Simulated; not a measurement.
```xyz
10
charge 0, multiplicity 1
Ga   -0.4209   -0.4488   -0.1375
N     1.1185    0.7548   -0.0761
O    -0.1778   -2.1220    0.4262
O    -1.5903   -0.2195   -1.4627
H     0.1098    1.0329    0.9585
H    -0.8545    0.6810    1.3255
H     2.0271    0.3986    0.2173
H     1.2534    1.4409   -0.8176
H     0.3443   -2.2122    1.2278
H    -1.8096    0.6946   -1.6616
```

Geometry: start.

Work out the structure from the coordinates.

It has 10 atoms: 1 gallium, 6 hydrogen, 1 nitrogen and 2 oxygen (GaH₆NO₂). Coordination, clear cases only: 2 O bent.

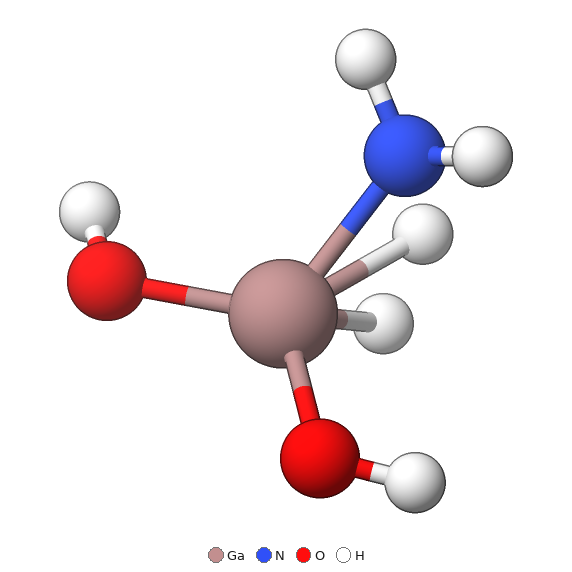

Simulated data, not a measurement (program: the program).

Time and hardware: the PBE0-D4/def2-SVP run behind this (10 atoms in its input) took 59 s of wall time on 4 threads of Arm Neoverse V1. The host was shared with other jobs. The program was a development build.
